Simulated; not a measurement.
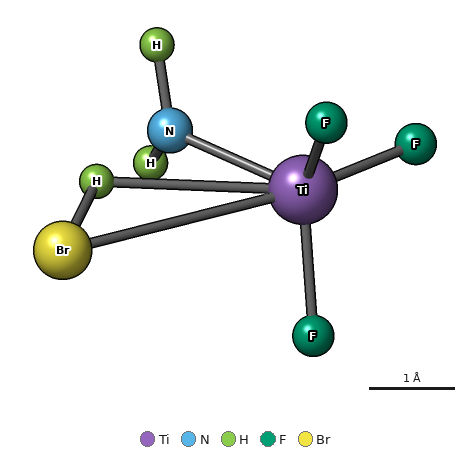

*The structure as given in the input (ball-and-stick view, seen at a tilt). Sticks mark near contacts.*

## Molecular dynamics, with input and output: TiNH$_{3}$BrF$_{3}$ (part 1 of 4)

The run: molecular dynamics of TiNH$_{3}$BrF$_{3}$. Method and program: RKS B3LYP-D4/def2-SVP.

It belongs to a series of runs on one base structure; here: dynamics from the highest image of the converged band.

## Input
```yaml
crystal:
  periodic: [false, false, false]
  atoms:
    - { symbol: Ti, position_ang: [-0.040839, -0.039196, 0.148244] }
    - { symbol: "N", position_ang: [-0.160756, -0.000737, 2.103155] }
    - { symbol: H, position_ang: [0.082196, -0.846088, 2.626051] }
    - { symbol: H, position_ang: [0.205008, 0.815207, 2.600739] }
    - { symbol: F, position_ang: [1.665094, -0.151758, -0.152478] }
    - { symbol: F, position_ang: [-0.467303, 1.473481, -0.578704] }
    - { symbol: F, position_ang: [-0.655049, -1.510255, -0.528614] }
    - { symbol: Br, position_ang: [-3.050564, 0.175136, 1.315372] }
    - { symbol: H, position_ang: [-1.613687, 0.097012, 2.006836] }
basis:
  gaussian: { orbitals: def2-SVP }
hamiltonian:
  xc: b3lyp
  dispersion: d4
md:
  timestep: 0.5
  n_steps: 200
  ensemble: nve
  temperature: 300.0
  initial_velocities: maxwell_boltzmann
  seed: 8301
```

Hardware: 4 threads of AMD EPYC (Zen 5), 32 GiB of memory available, shared host.

Run as:
```bash
dft run input.yaml --threads 4 --pin off --max-ram 5120MiB --backend cpu --events-out ev --progress --plain --runs-dir out
```

## Output
```
Engine: dft, x86_64-unknown-linux-gnu
Functional definition: B3LYP
  parameter a0 = 0.2
  parameter ax = 0.72
  parameter ac = 0.81
  exchange = (1 - a0 - ax)*slater_x + ax*b88_x + a0*exact_x
  correlation = (1 - ac)*vwn_rpa_c + ac*lyp_c
1470 factors; integrals over basis functions are off by at most 3.1e-4 eV
mean field evaluation 1: about -102826.7962 eV, gradient 8.5e1 eV
mean field evaluation 2: about -102538.3586 eV, gradient 4.2e2 eV
mean field evaluation 4: about -102838.6898 eV, gradient 2.7e1 eV
mean field evaluation 8: about -102840.1305 eV, gradient 2.9e-1 eV
mean field evaluation 16: about -102840.1664 eV, gradient 2.3e-4 eV
mean field -102840.16642920 eV, -3779.3064087046 hartree, gradient 1.2e-5 eV, S^2 0.000000; 0 other end points of the search recorded, 0 dependent functions left out
the calculation of the forces begins
reference -102840.16679373 eV, -3779.3064221009 hartree; 47, 47 occupied and 87, 87 virtual orbitals, 1470 factors
md step     0: t =     0.00 fs  T =   300.0 K  F+E_penalty+E_count = -102840.53240008 eV  E_kin = 0.271446 eV  conserved = -102840.26095408 eV  (32 SCF iters)
these checks for a lower state are left out or cut short: starts, cluster_reference, orbital_swaps, neighbouring_geometries, increment
1470 factors; integrals over basis functions are off by at most 3.1e-4 eV
mean field -102840.16423209 eV, -3779.3063279625 hartree, gradient 1.6e-5 eV, S^2 0.000000; 0 other end points of the search recorded, 0 dependent functions left out
the calculation of the forces begins
reference -102840.16459660 eV, -3779.3063413579 hartree; 47, 47 occupied and 87, 87 virtual orbitals, 1470 factors
md step     1: t =     0.50 fs  T =   297.7 K  F+E_penalty+E_count = -102840.53024392 eV  E_kin = 0.269328 eV  conserved = -102840.26091619 eV  (37 SCF iters, 3 dispersion substeps)
[... from here on the SCF iterations and repeated set-up lines of each step are left out, up to the last step ...]
md step     2: t =     1.00 fs  T =   291.6 K  F+E_penalty+E_count = -102840.52466242 eV  E_kin = 0.263818 eV  conserved = -102840.26084443 eV  (37 SCF iters, 3 dispersion substeps)
md step     3: t =     1.50 fs  T =   282.9 K  F+E_penalty+E_count = -102840.51672421 eV  E_kin = 0.255957 eV  conserved = -102840.26076736 eV  (36 SCF iters, 3 dispersion substeps)
md step     4: t =     2.00 fs  T =   272.9 K  F+E_penalty+E_count = -102840.50760345 eV  E_kin = 0.246892 eV  conserved = -102840.26071132 eV  (37 SCF iters, 3 dispersion substeps)
md step     5: t =     2.50 fs  T =   262.5 K  F+E_penalty+E_count = -102840.49816963 eV  E_kin = 0.237480 eV  conserved = -102840.26068978 eV  (37 SCF iters, 3 dispersion substeps)
md step     6: t =     3.00 fs  T =   252.1 K  F+E_penalty+E_count = -102840.48877156 eV  E_kin = 0.228072 eV  conserved = -102840.26069942 eV  (37 SCF iters, 3 dispersion substeps)
md step     7: t =     3.50 fs  T =   241.6 K  F+E_penalty+E_count = -102840.47928859 eV  E_kin = 0.218566 eV  conserved = -102840.26072233 eV  (37 SCF iters, 3 dispersion substeps)
md step     8: t =     4.00 fs  T =   230.6 K  F+E_penalty+E_count = -102840.46939673 eV  E_kin = 0.208660 eV  conserved = -102840.26073658 eV  (37 SCF iters, 3 dispersion substeps)
md step     9: t =     4.50 fs  T =   219.0 K  F+E_penalty+E_count = -102840.45890176 eV  E_kin = 0.198175 eV  conserved = -102840.26072633 eV  (37 SCF iters, 3 dispersion substeps)
md step    10: t =     5.00 fs  T =   207.0 K  F+E_penalty+E_count = -102840.44798822 eV  E_kin = 0.187301 eV  conserved = -102840.26068725 eV  (37 SCF iters, 3 dispersion substeps)
md step    11: t =     5.50 fs  T =   195.2 K  F+E_penalty+E_count = -102840.43728876 eV  E_kin = 0.176661 eV  conserved = -102840.26062756 eV  (37 SCF iters, 3 dispersion substeps)
md step    12: t =     6.00 fs  T =   184.8 K  F+E_penalty+E_count = -102840.42775101 eV  E_kin = 0.167185 eV  conserved = -102840.26056638 eV  (29 SCF iters, 3 dispersion substeps)
md step    13: t =     6.50 fs  T =   176.6 K  F+E_penalty+E_count = -102840.42034184 eV  E_kin = 0.159816 eV  conserved = -102840.26052537 eV  (29 SCF iters, 3 dispersion substeps)
md step    14: t =     7.00 fs  T =   171.5 K  F+E_penalty+E_count = -102840.41569876 eV  E_kin = 0.155176 eV  conserved = -102840.26052277 eV  (29 SCF iters, 3 dispersion substeps)
md step    15: t =     7.50 fs  T =   169.4 K  F+E_penalty+E_count = -102840.41385607 eV  E_kin = 0.153293 eV  conserved = -102840.26056311 eV  (28 SCF iters, 3 dispersion substeps)
md step    16: t =     8.00 fs  T =   169.7 K  F+E_penalty+E_count = -102840.41417885 eV  E_kin = 0.153544 eV  conserved = -102840.26063443 eV  (29 SCF iters, 3 dispersion substeps)
md step    17: t =     8.50 fs  T =   171.1 K  F+E_penalty+E_count = -102840.41555410 eV  E_kin = 0.154842 eV  conserved = -102840.26071221 eV  (29 SCF iters, 3 dispersion substeps)
md step    18: t =     9.00 fs  T =   172.4 K  F+E_penalty+E_count = -102840.41677931 eV  E_kin = 0.156011 eV  conserved = -102840.26076836 eV  (33 SCF iters, 3 dispersion substeps)
md step    19: t =     9.50 fs  T =   172.6 K  F+E_penalty+E_count = -102840.41699714 eV  E_kin = 0.156213 eV  conserved = -102840.26078370 eV  (37 SCF iters, 3 dispersion substeps)
md step    20: t =    10.00 fs  T =   171.6 K  F+E_penalty+E_count = -102840.41599032 eV  E_kin = 0.155234 eV  conserved = -102840.26075651 eV  (37 SCF iters, 3 dispersion substeps)
md step    21: t =    10.50 fs  T =   169.7 K  F+E_penalty+E_count = -102840.41420663 eV  E_kin = 0.153504 eV  conserved = -102840.26070289 eV  (37 SCF iters, 3 dispersion substeps)
md step    22: t =    11.00 fs  T =   167.8 K  F+E_penalty+E_count = -102840.41250099 eV  E_kin = 0.151851 eV  conserved = -102840.26065043 eV  (37 SCF iters, 3 dispersion substeps)
md step    23: t =    11.50 fs  T =   167.0 K  F+E_penalty+E_count = -102840.41170575 eV  E_kin = 0.151081 eV  conserved = -102840.26062506 eV  (37 SCF iters, 3 dispersion substeps)
md step    24: t =    12.00 fs  T =   167.5 K  F+E_penalty+E_count = -102840.41222845 eV  E_kin = 0.151589 eV  conserved = -102840.26063898 eV  (37 SCF iters, 3 dispersion substeps)
md step    25: t =    12.50 fs  T =   169.3 K  F+E_penalty+E_count = -102840.41386224 eV  E_kin = 0.153177 eV  conserved = -102840.26068500 eV  (37 SCF iters, 3 dispersion substeps)
md step    26: t =    13.00 fs  T =   171.5 K  F+E_penalty+E_count = -102840.41588969 eV  E_kin = 0.155148 eV  conserved = -102840.26074188 eV  (37 SCF iters, 3 dispersion substeps)
md step    27: t =    13.50 fs  T =   173.1 K  F+E_penalty+E_count = -102840.41741294 eV  E_kin = 0.156629 eV  conserved = -102840.26078410 eV  (37 SCF iters, 3 dispersion substeps)
md step    28: t =    14.00 fs  T =   173.5 K  F+E_penalty+E_count = -102840.41775310 eV  E_kin = 0.156960 eV  conserved = -102840.26079283 eV  (37 SCF iters, 3 dispersion substeps)
md step    29: t =    14.50 fs  T =   172.4 K  F+E_penalty+E_count = -102840.41674912 eV  E_kin = 0.155986 eV  conserved = -102840.26076323 eV  (37 SCF iters, 3 dispersion substeps)
md step    30: t =    15.00 fs  T =   170.4 K  F+E_penalty+E_count = -102840.41484223 eV  E_kin = 0.154137 eV  conserved = -102840.26070473 eV  (37 SCF iters, 3 dispersion substeps)
md step    31: t =    15.50 fs  T =   168.3 K  F+E_penalty+E_count = -102840.41292183 eV  E_kin = 0.152283 eV  conserved = -102840.26063928 eV  (36 SCF iters, 3 dispersion substeps)
md step    32: t =    16.00 fs  T =   167.3 K  F+E_penalty+E_count = -102840.41198277 eV  E_kin = 0.151389 eV  conserved = -102840.26059418 eV  (36 SCF iters, 3 dispersion substeps)
md step    33: t =    16.50 fs  T =   168.1 K  F+E_penalty+E_count = -102840.41271700 eV  E_kin = 0.152129 eV  conserved = -102840.26058808 eV  (37 SCF iters, 3 dispersion substeps)
md step    34: t =    17.00 fs  T =   170.9 K  F+E_penalty+E_count = -102840.41521597 eV  E_kin = 0.154591 eV  conserved = -102840.26062479 eV  (37 SCF iters, 3 dispersion substeps)
md step    35: t =    17.50 fs  T =   174.9 K  F+E_penalty+E_count = -102840.41891447 eV  E_kin = 0.158225 eV  conserved = -102840.26068933 eV  (37 SCF iters, 3 dispersion substeps)
md step    36: t =    18.00 fs  T =   179.1 K  F+E_penalty+E_count = -102840.42282142 eV  E_kin = 0.162067 eV  conserved = -102840.26075449 eV  (34 SCF iters, 3 dispersion substeps)
md step    37: t =    18.50 fs  T =   182.5 K  F+E_penalty+E_count = -102840.42593784 eV  E_kin = 0.165145 eV  conserved = -102840.26079322 eV  (37 SCF iters, 3 dispersion substeps)
md step    38: t =    19.00 fs  T =   184.4 K  F+E_penalty+E_count = -102840.42766756 eV  E_kin = 0.166876 eV  conserved = -102840.26079184 eV  (37 SCF iters, 3 dispersion substeps)
md step    39: t =    19.50 fs  T =   184.9 K  F+E_penalty+E_count = -102840.42802314 eV  E_kin = 0.167265 eV  conserved = -102840.26075778 eV  (37 SCF iters, 3 dispersion substeps)
md step    40: t =    20.00 fs  T =   184.4 K  F+E_penalty+E_count = -102840.42752341 eV  E_kin = 0.166810 eV  conserved = -102840.26071364 eV  (37 SCF iters, 3 dispersion substeps)
md step    41: t =    20.50 fs  T =   183.6 K  F+E_penalty+E_count = -102840.42684401 eV  E_kin = 0.166157 eV  conserved = -102840.26068700 eV  (37 SCF iters, 3 dispersion substeps)
md step    42: t =    21.00 fs  T =   183.1 K  F+E_penalty+E_count = -102840.42639678 eV  E_kin = 0.165701 eV  conserved = -102840.26069560 eV  (37 SCF iters, 3 dispersion substeps)
md step    43: t =    21.50 fs  T =   182.7 K  F+E_penalty+E_count = -102840.42605880 eV  E_kin = 0.165320 eV  conserved = -102840.26073851 eV  (37 SCF iters, 3 dispersion substeps)
md step    44: t =    22.00 fs  T =   181.7 K  F+E_penalty+E_count = -102840.42518417 eV  E_kin = 0.164387 eV  conserved = -102840.26079752 eV  (37 SCF iters, 3 dispersion substeps)
md step    45: t =    22.50 fs  T =   179.1 K  F+E_penalty+E_count = -102840.42288022 eV  E_kin = 0.162033 eV  conserved = -102840.26084708 eV  (37 SCF iters, 3 dispersion substeps)
md step    46: t =    23.00 fs  T =   174.1 K  F+E_penalty+E_count = -102840.41840175 eV  E_kin = 0.157536 eV  conserved = -102840.26086555 eV  (37 SCF iters, 3 dispersion substeps)
md step    47: t =    23.50 fs  T =   166.5 K  F+E_penalty+E_count = -102840.41148594 eV  E_kin = 0.150643 eV  conserved = -102840.26084343 eV  (37 SCF iters, 3 dispersion substeps)
md step    48: t =    24.00 fs  T =   156.6 K  F+E_penalty+E_count = -102840.40250076 eV  E_kin = 0.141715 eV  conserved = -102840.26078615 eV  (37 SCF iters, 3 dispersion substeps)
md step    49: t =    24.50 fs  T =   145.5 K  F+E_penalty+E_count = -102840.39236476 eV  E_kin = 0.131654 eV  conserved = -102840.26071041 eV  (37 SCF iters, 3 dispersion substeps)
md step    50: t =    25.00 fs  T =   134.4 K  F+E_penalty+E_count = -102840.38227892 eV  E_kin = 0.121639 eV  conserved = -102840.26063969 eV  (29 SCF iters, 3 dispersion substeps)
md step    51: t =    25.50 fs  T =   124.6 K  F+E_penalty+E_count = -102840.37335837 eV  E_kin = 0.112763 eV  conserved = -102840.26059574 eV  (29 SCF iters, 3 dispersion substeps)
md step    52: t =    26.00 fs  T =   116.8 K  F+E_penalty+E_count = -102840.36629368 eV  E_kin = 0.105703 eV  conserved = -102840.26059092 eV  (29 SCF iters, 3 dispersion substeps)
md step    53: t =    26.50 fs  T =   111.1 K  F+E_penalty+E_count = -102840.36116601 eV  E_kin = 0.100545 eV  conserved = -102840.26062110 eV  (29 SCF iters, 3 dispersion substeps)
md step    54: t =    27.00 fs  T =   107.0 K  F+E_penalty+E_count = -102840.35750377 eV  E_kin = 0.096835 eV  conserved = -102840.26066906 eV  (29 SCF iters, 3 dispersion substeps)
md step    55: t =    27.50 fs  T =   103.7 K  F+E_penalty+E_count = -102840.35455981 eV  E_kin = 0.093850 eV  conserved = -102840.26070966 eV  (29 SCF iters, 3 dispersion substeps)
md step    56: t =    28.00 fs  T =   100.6 K  F+E_penalty+E_count = -102840.35170448 eV  E_kin = 0.090983 eV  conserved = -102840.26072130 eV  (34 SCF iters, 3 dispersion substeps)
md step    57: t =    28.50 fs  T =    97.3 K  F+E_penalty+E_count = -102840.34876047 eV  E_kin = 0.088065 eV  conserved = -102840.26069595 eV  (29 SCF iters, 3 dispersion substeps)
md step    58: t =    29.00 fs  T =    94.5 K  F+E_penalty+E_count = -102840.34612344 eV  E_kin = 0.085479 eV  conserved = -102840.26064433 eV  (29 SCF iters, 3 dispersion substeps)
md step    59: t =    29.50 fs  T =    92.8 K  F+E_penalty+E_count = -102840.34459587 eV  E_kin = 0.084005 eV  conserved = -102840.26059133 eV  (28 SCF iters, 3 dispersion substeps)
md step    60: t =    30.00 fs  T =    93.3 K  F+E_penalty+E_count = -102840.34499751 eV  E_kin = 0.084432 eV  conserved = -102840.26056533 eV  (29 SCF iters, 3 dispersion substeps)
md step    61: t =    30.50 fs  T =    96.3 K  F+E_penalty+E_count = -102840.34772722 eV  E_kin = 0.087143 eV  conserved = -102840.26058378 eV  (29 SCF iters, 3 dispersion substeps)
md step    62: t =    31.00 fs  T =   101.5 K  F+E_penalty+E_count = -102840.35249222 eV  E_kin = 0.091848 eV  conserved = -102840.26064451 eV  (29 SCF iters, 3 dispersion substeps)
md step    63: t =    31.50 fs  T =   107.9 K  F+E_penalty+E_count = -102840.35833936 eV  E_kin = 0.097612 eV  conserved = -102840.26072706 eV  (37 SCF iters, 3 dispersion substeps)
md step    64: t =    32.00 fs  T =   114.0 K  F+E_penalty+E_count = -102840.36397042 eV  E_kin = 0.103168 eV  conserved = -102840.26080259 eV  (37 SCF iters, 3 dispersion substeps)
md step    65: t =    32.50 fs  T =   118.6 K  F+E_penalty+E_count = -102840.36819063 eV  E_kin = 0.107344 eV  conserved = -102840.26084678 eV  (37 SCF iters, 3 dispersion substeps)
md step    66: t =    33.00 fs  T =   121.0 K  F+E_penalty+E_count = -102840.37029543 eV  E_kin = 0.109448 eV  conserved = -102840.26084703 eV  (37 SCF iters, 3 dispersion substeps)
md step    67: t =    33.50 fs  T =   121.0 K  F+E_penalty+E_count = -102840.37026126 eV  E_kin = 0.109453 eV  conserved = -102840.26080777 eV  (37 SCF iters, 3 dispersion substeps)
md step    68: t =    34.00 fs  T =   119.3 K  F+E_penalty+E_count = -102840.36868330 eV  E_kin = 0.107937 eV  conserved = -102840.26074647 eV  (37 SCF iters, 3 dispersion substeps)
md step    69: t =    34.50 fs  T =   116.9 K  F+E_penalty+E_count = -102840.36650267 eV  E_kin = 0.105815 eV  conserved = -102840.26068773 eV  (29 SCF iters, 3 dispersion substeps)
md step    70: t =    35.00 fs  T =   114.9 K  F+E_penalty+E_count = -102840.36462133 eV  E_kin = 0.103967 eV  conserved = -102840.26065441 eV  (29 SCF iters, 3 dispersion substeps)
md step    71: t =    35.50 fs  T =   113.7 K  F+E_penalty+E_count = -102840.36354700 eV  E_kin = 0.102889 eV  conserved = -102840.26065835 eV  (29 SCF iters, 3 dispersion substeps)
md step    72: t =    36.00 fs  T =   113.3 K  F+E_penalty+E_count = -102840.36321221 eV  E_kin = 0.102519 eV  conserved = -102840.26069357 eV  (29 SCF iters, 3 dispersion substeps)
md step    73: t =    36.50 fs  T =   113.1 K  F+E_penalty+E_count = -102840.36306267 eV  E_kin = 0.102323 eV  conserved = -102840.26074010 eV  (29 SCF iters, 3 dispersion substeps)
md step    74: t =    37.00 fs  T =   112.3 K  F+E_penalty+E_count = -102840.36238611 eV  E_kin = 0.101617 eV  conserved = -102840.26076866 eV  (29 SCF iters, 3 dispersion substeps)
md step    75: t =    37.50 fs  T =   110.5 K  F+E_penalty+E_count = -102840.36075634 eV  E_kin = 0.099999 eV  conserved = -102840.26075698 eV  (29 SCF iters, 3 dispersion substeps)
md step    76: t =    38.00 fs  T =   107.9 K  F+E_penalty+E_count = -102840.35837156 eV  E_kin = 0.097670 eV  conserved = -102840.26070158 eV  (29 SCF iters, 3 dispersion substeps)
md step    77: t =    38.50 fs  T =   105.5 K  F+E_penalty+E_count = -102840.35610181 eV  E_kin = 0.095480 eV  conserved = -102840.26062227 eV  (28 SCF iters, 3 dispersion substeps)
md step    78: t =    39.00 fs  T =   104.6 K  F+E_penalty+E_count = -102840.35518138 eV  E_kin = 0.094628 eV  conserved = -102840.26055372 eV  (33 SCF iters, 3 dispersion substeps)
md step    79: t =    39.50 fs  T =   106.3 K  F+E_penalty+E_count = -102840.35667010 eV  E_kin = 0.096141 eV  conserved = -102840.26052908 eV  (28 SCF iters, 3 dispersion substeps)
md step    80: t =    40.00 fs  T =   110.9 K  F+E_penalty+E_count = -102840.36094716 eV  E_kin = 0.100386 eV  conserved = -102840.26056151 eV  (28 SCF iters, 3 dispersion substeps)
md step    81: t =    40.50 fs  T =   118.1 K  F+E_penalty+E_count = -102840.36750924 eV  E_kin = 0.106871 eV  conserved = -102840.26063804 eV  (29 SCF iters, 3 dispersion substeps)
md step    82: t =    41.00 fs  T =   126.5 K  F+E_penalty+E_count = -102840.37517303 eV  E_kin = 0.114447 eV  conserved = -102840.26072574 eV  (29 SCF iters, 3 dispersion substeps)
md step    83: t =    41.50 fs  T =   134.6 K  F+E_penalty+E_count = -102840.38256764 eV  E_kin = 0.121776 eV  conserved = -102840.26079190 eV  (37 SCF iters, 3 dispersion substeps)
md step    84: t =    42.00 fs  T =   141.3 K  F+E_penalty+E_count = -102840.38864898 eV  E_kin = 0.127832 eV  conserved = -102840.26081707 eV  (37 SCF iters, 3 dispersion substeps)
md step    85: t =    42.50 fs  T =   146.1 K  F+E_penalty+E_count = -102840.39301024 eV  E_kin = 0.132209 eV  conserved = -102840.26080114 eV  (36 SCF iters, 3 dispersion substeps)
md step    86: t =    43.00 fs  T =   149.3 K  F+E_penalty+E_count = -102840.39588631 eV  E_kin = 0.135125 eV  conserved = -102840.26076129 eV  (37 SCF iters, 3 dispersion substeps)
md step    87: t =    43.50 fs  T =   151.6 K  F+E_penalty+E_count = -102840.39789133 eV  E_kin = 0.137169 eV  conserved = -102840.26072247 eV  (37 SCF iters, 3 dispersion substeps)
md step    88: t =    44.00 fs  T =   153.5 K  F+E_penalty+E_count = -102840.39962804 eV  E_kin = 0.138921 eV  conserved = -102840.26070740 eV  (36 SCF iters, 3 dispersion substeps)
md step    89: t =    44.50 fs  T =   155.4 K  F+E_penalty+E_count = -102840.40133497 eV  E_kin = 0.140608 eV  conserved = -102840.26072665 eV  (37 SCF iters, 3 dispersion substeps)
md step    90: t =    45.00 fs  T =   156.9 K  F+E_penalty+E_count = -102840.40272024 eV  E_kin = 0.141946 eV  conserved = -102840.26077431 eV  (37 SCF iters, 3 dispersion substeps)
md step    91: t =    45.50 fs  T =   157.2 K  F+E_penalty+E_count = -102840.40305542 eV  E_kin = 0.142225 eV  conserved = -102840.26082998 eV  (37 SCF iters, 3 dispersion substeps)
md step    92: t =    46.00 fs  T =   155.4 K  F+E_penalty+E_count = -102840.40149881 eV  E_kin = 0.140634 eV  conserved = -102840.26086521 eV  (36 SCF iters, 3 dispersion substeps)
md step    93: t =    46.50 fs  T =   151.0 K  F+E_penalty+E_count = -102840.39752739 eV  E_kin = 0.136670 eV  conserved = -102840.26085785 eV  (37 SCF iters, 3 dispersion substeps)
md step    94: t =    47.00 fs  T =   144.2 K  F+E_penalty+E_count = -102840.39128575 eV  E_kin = 0.130485 eV  conserved = -102840.26080031 eV  (37 SCF iters, 3 dispersion substeps)
md step    95: t =    47.50 fs  T =   135.9 K  F+E_penalty+E_count = -102840.38369437 eV  E_kin = 0.122988 eV  conserved = -102840.26070628 eV  (37 SCF iters, 3 dispersion substeps)
md step    96: t =    48.00 fs  T =   127.8 K  F+E_penalty+E_count = -102840.37623227 eV  E_kin = 0.115625 eV  conserved = -102840.26060692 eV  (29 SCF iters, 3 dispersion substeps)
md step    97: t =    48.50 fs  T =   121.5 K  F+E_penalty+E_count = -102840.37045632 eV  E_kin = 0.109919 eV  conserved = -102840.26053729 eV  (29 SCF iters, 3 dispersion substeps)
md step    98: t =    49.00 fs  T =   118.2 K  F+E_penalty+E_count = -102840.36745724 eV  E_kin = 0.106937 eV  conserved = -102840.26052065 eV  (31 SCF iters, 3 dispersion substeps)
md step    99: t =    49.50 fs  T =   118.2 K  F+E_penalty+E_count = -102840.36750062 eV  E_kin = 0.106943 eV  conserved = -102840.26055734 eV  (28 SCF iters, 3 dispersion substeps)
```

The B3LYP-D4/def2-SVP dynamics run behind this (9 atoms in its input) needed 4 min of wall time on 4 threads of AMD EPYC 9R45 (Zen 5). The machine was shared with other jobs. The program was a development build.
